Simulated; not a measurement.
**GeN− (singlet): inputs that go wrong**

2 inputs are run for GeN− (singlet) as typed; the log has to tell whether the result can be used and what must change.

Computed with an electronic-structure code, Gaussian basis. Level: the settings change from run to run.

11 further runs of the same task are left out: 2 that didn't finish, 9 set aside as unsound or not needed. Runs told in other sessions of the task aren't counted.

### Step 1. The geometry

The geometry is a PBE0/def2-TZVPD stationary point (not a proven minimum) of the parent state, kept for this charge and spin. No spin-orbit coupling is included. The filled d shell of Ge may be among the frozen orbitals whatever the setting's name suggests.

2 atoms, charge -1, spin multiplicity 1.

Atoms are counted from 1 here; the program's logs count them from 0.

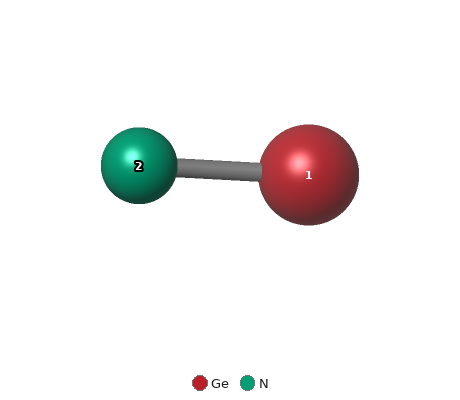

The geometry (germanium red, nitrogen teal); atoms are numbered from 1 in the order of the file.

### Step 2. Attempt 1

Contents of in.yaml:

```yaml
crystal:
  periodic: [false, false, false]
  atoms:
    - {symbol: Ge, position_ang: [0.000000, 0.000000, 0.000000]}
    - {symbol: N, position_ang: [0.000000, 0.000000, 1.821500]}
basis:
  gaussian: {orbitals: aug-cc-pVDZ}
total_charge: -1
magnetization: {spin_polarized: false}
correlation: {method: fic_mrcisd_q, electrons: valence}
scf: {lower_state_search: light}
output: {forces: true}
```

Started as:

```sh
> dft run in.yaml --threads 1 --pin off --events-out ev --progress --plain --max-ram 2393MiB
```

The log of the run:

```text
Error: this correlation method needs an active space: name one as the reference
```

Run time: 0.03 s. Hardware: 1 thread of Intel Xeon 6975P-C, shared host.

Diagnosis: The run was refused. This method needs an active space and has none. Fix: add an active_space block.

### Step 3. Attempt 2

Contents of in.yaml:

```yaml
crystal:
  periodic: [false, false, false]
  atoms:
    - {symbol: Ge, position_ang: [0.000000, 0.000000, 0.000000]}
    - {symbol: N, position_ang: [0.000000, 0.000000, 1.821500]}
basis:
  gaussian: {orbitals: aug-cc-pVDZ}
total_charge: -1
magnetization: {spin_polarized: true, initial_magnetization: 1}
correlation: {method: ccsd_t, electrons: outside_noble_gas}
accuracy: high
scf: {omitted_lower_state_checks: [cluster_reference]}
output: {forces: true}
```

The command is unchanged.

The log of the run:

```text
Error: a molecule whose nuclei and cores have a total charge of 39 cannot have a net charge of -1 together with 1 unpaired electrons
```

Wall time 0.03 s (1 thread of Intel Xeon 6975P-C, shared host).

What is wrong: The run was refused. The number of unpaired electrons doesn't fit the electron count. Cure: make charge and initial_magnetization agree.

### Step 4. Summary

```csv
attempt,level,ended,cause,time
1,'fic_mrcisd_q'/aug-cc-pVDZ,refused,this method needs an active space and has none,0.03 s
2,CCSD(T) on UHF/aug-cc-pVDZ,refused,the number of unpaired electrons doesn't fit the electron count,0.03 s
```

2 refused.
